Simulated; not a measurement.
# Cr: a trial structure relaxed

Aim: relax Cr from this start, alpha-boron type (R-3m, No. 166), and see where it ends.

Computed with an electronic-structure code (DFT PBEsol, scalar-relativistic, plane waves, PAW, unless a step's input says otherwise).

## Step 1: The system as given

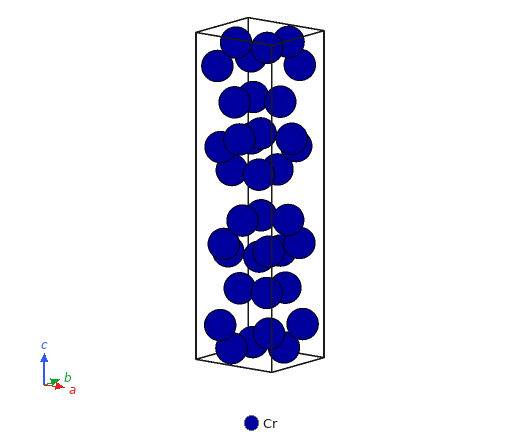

Start, viewed slightly off an axis; chromium blue. The cell drawn here is the conventional one.

Coordinates:

```
Cr
1.0
     3.04696    1.75916    5.19629
    -3.04696    1.75916    5.19629
     0.00000   -3.51832    5.19629
Cr
12
Direct
  0.01019 0.65361 0.01019
  0.01019 0.01019 0.65361
  0.65361 0.01019 0.01019
  0.98981 0.34639 0.98981
  0.34639 0.98981 0.98981
  0.98981 0.98981 0.34639
  0.22118 0.63060 0.22118
  0.22118 0.22118 0.63060
  0.63060 0.22118 0.22118
  0.77882 0.36940 0.77882
  0.36940 0.77882 0.77882
  0.77882 0.77882 0.36940
```

## Step 2: Quick check of gap, pressure and forces

File input.yaml:

```yaml
crystal:
  lattice:
    - [3.0469564958, 1.7591611531, 5.1962861953]
    - [-3.0469564958, 1.7591611531, 5.1962861953]
    - [0.0, -3.5183223061, 5.1962861953]
  atoms:
    - { symbol: Cr, position: [0.01019, 0.65361, 0.01019], spin: 3.0 }
    - { symbol: Cr, position: [0.01019, 0.01019, 0.65361], spin: 3.0 }
    - { symbol: Cr, position: [0.65361, 0.01019, 0.01019], spin: 3.0 }
    - { symbol: Cr, position: [0.98981, 0.34639, 0.98981], spin: 3.0 }
    - { symbol: Cr, position: [0.34639, 0.98981, 0.98981], spin: 3.0 }
    - { symbol: Cr, position: [0.98981, 0.98981, 0.34639], spin: 3.0 }
    - { symbol: Cr, position: [0.22118, 0.6306, 0.22118], spin: 3.0 }
    - { symbol: Cr, position: [0.22118, 0.22118, 0.6306], spin: 3.0 }
    - { symbol: Cr, position: [0.6306, 0.22118, 0.22118], spin: 3.0 }
    - { symbol: Cr, position: [0.77882, 0.3694, 0.77882], spin: 3.0 }
    - { symbol: Cr, position: [0.3694, 0.77882, 0.77882], spin: 3.0 }
    - { symbol: Cr, position: [0.77882, 0.77882, 0.3694], spin: 3.0 }
basis:
  ecutwfc: 420
kpoints:
  mp_grid: { grid: [6, 6, 6] }
hamiltonian:
  xc: pbesol
scf:
  occupations: { method: gaussian, width: 0.1 }
  lower_state_search: "off"
output:
  forces: true
  stress: true
  eigenvalues: true
  populations: true
magnetization:
  spin_polarized: true
```

Standard output, cut to the lines that bear on the results:

```text
[...]
SCF converged after 21 iterations
Magnetization: 0.0000 μB (84.0000 up, 84.0000 down)
Absolute magnetization: 0.0001 μB (∫|ρ↑−ρ↓|, with the PAW one-centre terms)
Spin contamination: 0.0000 ħ² per cell (⟨S²⟩ above its minimum at these occupations)
[...]
Free energy (F): -40168.486338 eV
[...]
E sigma→0 (E₀):  -40168.427889 eV
Entropy (-TS):   -0.116899 eV (-9.742 meV/atom)
Fermi energy:    15.099625 eV
[...]
--- Forces (eV/Å), atoms counted from 1 ---
  atom   1  Cr     1.01625493    -0.58673505    -0.48431214
  atom   2  Cr     0.00000000     1.17347011    -0.48431214
  atom   3  Cr    -1.01625493    -0.58673505    -0.48431214
[...]
--- Stress (GPa, compression-positive) ---
       19.561838      -0.000000       0.000000
       -0.000000      19.561838       0.000000
        0.000000       0.000000      37.854190
  P = ⅓ Tr σ = 25.6593 GPa (256.593 kbar)
--- Band table (eV; the first three rows and the last of 64) ---
[...]
--- Löwdin populations: 12 sites ---
  site symbol       q [e]    m [muB]
     0     Cr     13.9207    -0.0000
     1     Cr     13.9207    -0.0000
     2     Cr     13.9207    -0.0000
     3     Cr     13.9207    -0.0000
     4     Cr     13.9207    -0.0000
     5     Cr     13.9207    -0.0000
     6     Cr     13.9577     0.0000
     7     Cr     13.9577     0.0000
     8     Cr     13.9577     0.0000
     9     Cr     13.9577     0.0000
    10     Cr     13.9577     0.0000
    11     Cr     13.9577     0.0000
  spilling = 0.004344 (of n_electrons = 168.000000)
```

Wall time 48 s (4 threads of an x86-64 CPU, shared host); peak memory 1.4 GiB.

Per atom:

| atom | Löwdin electrons |
| --- | --- |
| Cr1 | 13.92 |
| Cr2 | 13.92 |
| Cr3 | 13.92 |
| Cr4 | 13.92 |
| Cr5 | 13.92 |
| Cr6 | 13.92 |
| Cr7 | 13.96 |
| Cr8 | 13.96 |
| Cr9 | 13.96 |
| Cr10 | 13.96 |
| Cr11 | 13.96 |
| Cr12 | 13.96 |

The Löwdin counts miss 0.73 of the 168 electrons, which the atomic orbitals do not span, so they are no charges.

Read-out: pressure 25.7 GPa, largest force 2.83 eV/Å, gap on this mesh none (metal). With stress or forces this large, a rough relaxation on a coarse mesh goes ahead of the careful one.

(Continued in part 2 of 4.)
